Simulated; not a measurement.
# Layer-resolved density of states of five layers of 2H-MoTe₂

The density of states of five layers of 2H-MoTe₂, projected onto the atoms of each layer (PBE-D3(BJ), 18 × 18 k-points in the plane). Symbols along the top name the layers, the dashed line is the valence edge. The brightest or darkest 1 % of values share one colour.

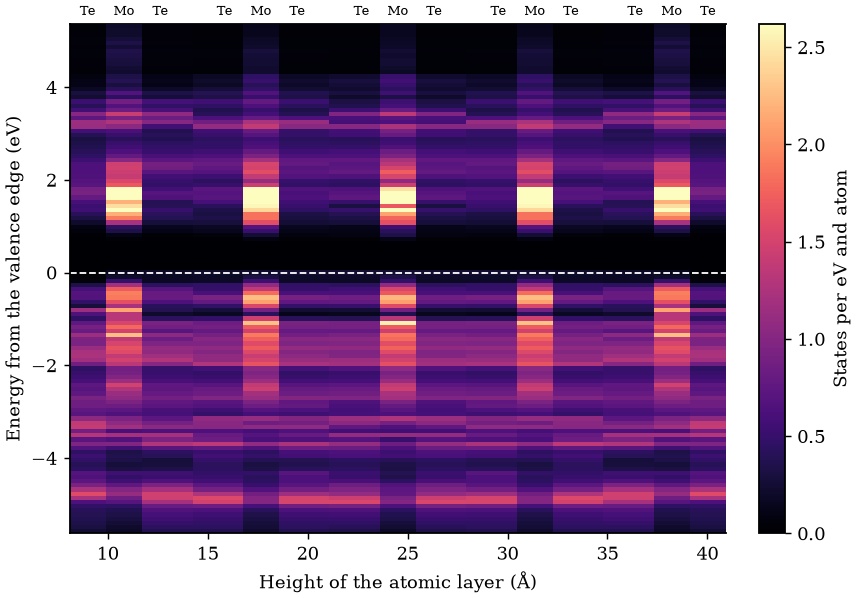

On this mesh of k-points the gap is 0.67 eV, and no layer has states in it. In the top 1 eV of the valence band the Mo layers at 10.8 and 38.2 Å have the most states per atom (1.26 per eV), in the lowest 1 eV of the conduction band five of the Mo layers (1.55). Spin–orbit coupling is left out.

Values given without a source come from calculations.

Cost of the run (SCF, bands and DOS, PBE-D3(BJ), Te2Mo, 15 atoms, k-mesh 18×18×1, cutoff 420 eV): 4.6 min of wall time on 4 threads of Arm Neoverse V1, shared host.
